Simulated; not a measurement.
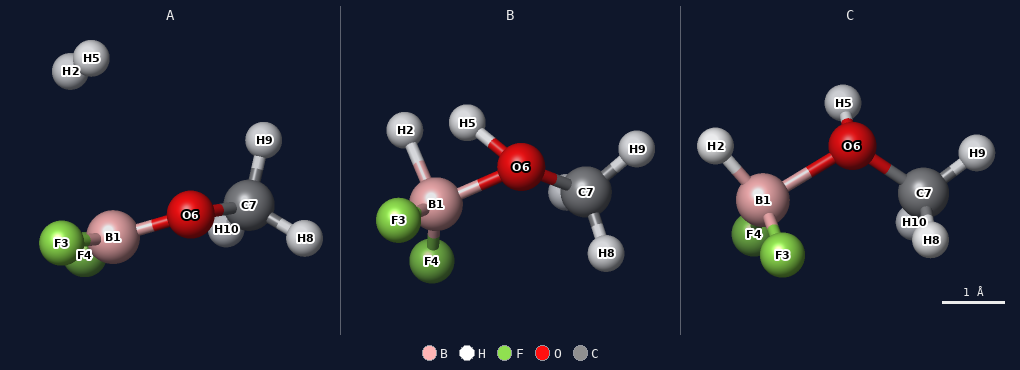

Three geometries of CH5BF2O: a saddle point and the two minima that it joins, in shuffled order. The picture is a ball-and-stick view, seen at a tilt. Sticks join atoms that are closer than about 1.2 times the sum of their covalent radii (a little more with hydrogen).

Stationary points at PBE0-D4/def2-TZVP, single-point energies with wB97X-V, r2SCAN0-D4, BHLYP-D4 (def2-TZVPP where no basis is named). The energies are electronic, without zero-point or thermal terms, and both ends are the minima reached downhill from the saddle, with any fragments still in contact.

Which frame is the transition state, what reaction does it lead through, and what barrier is to be expected?

Frame B is the saddle point. Counted by bonded pieces, C holds CH₅BF₂O and A holds CH₃BF₂O + H₂. From C over the saddle to A, a bond forms: H2–H5 (2.44 → 1.04 → 0.75 Å). Bonds break: B1–H2 (1.21 → 1.40 → 2.99 Å), H5–O6 (0.96 → 1.24 → 3.10 Å). Bonds that stay but change much: B1–O6 (1.71 → 1.53 → 1.34 Å). The saddle has one imaginary mode, 1427i cm⁻¹. With wB97X-V the barrier is 1.30 eV from C and 1.99 eV from A, and A lies 0.69 eV below C.

```csv
level,barrier from C (eV),barrier from A (eV),A less C (eV)
wB97X-V,1.30,1.99,−0.69
r2SCAN0-D4,1.23,1.94,−0.71
BHLYP-D4,1.45,2.21,−0.76
```

Wall times with 10 atoms in the input: BHLYP-D4/def2-TZVPP (3 runs), 3.5 to 3.9 s each; r2SCAN0-D4/def2-TZVPP (3 runs), 4.3 to 5.5 s each; wB97X-V/def2-TZVPP (3 runs), 8.6 to 9.5 s each; PBE0-D4/def2-TZVP vibrational analysis (3 runs), 3.3 to 3.5 min each. They ran on 4 threads of Intel Xeon at 2.5 GHz. The times give a sense of scale, and aren't a controlled comparison. The hosts were shared, and the program was a development build.
